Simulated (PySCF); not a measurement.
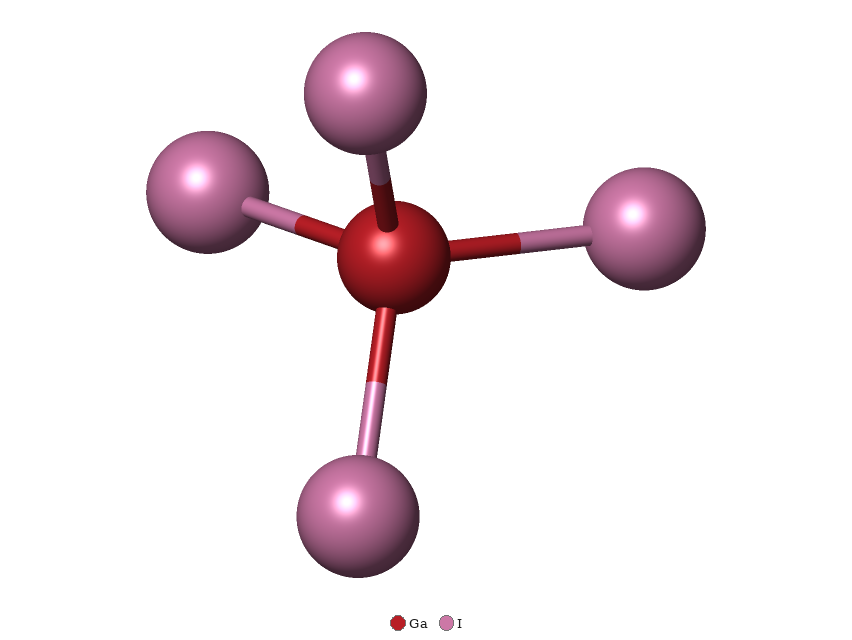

Simulated data, not a measurement (program: PySCF).

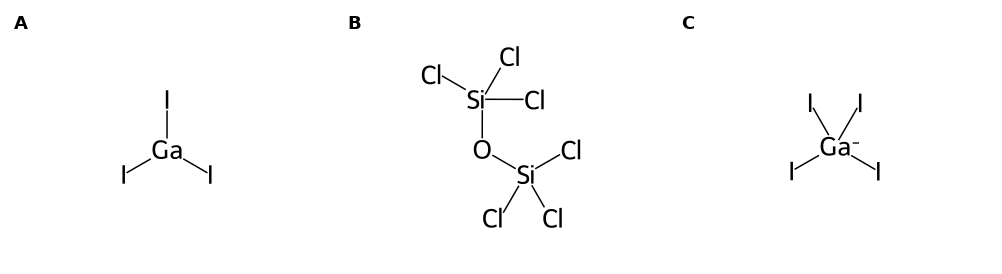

**Which structural formula matches the 3D model?**

C, `[I][Ga-]([I])([I])[I]`.

Time and hardware: 3 timed runs behind this (inputs of 4 to 9 atoms) took 63 s to 3.4 min of wall time each, on one thread of Arm Neoverse V1 or Arm Neoverse V2. The hosts were shared with other jobs, which can slow a run.
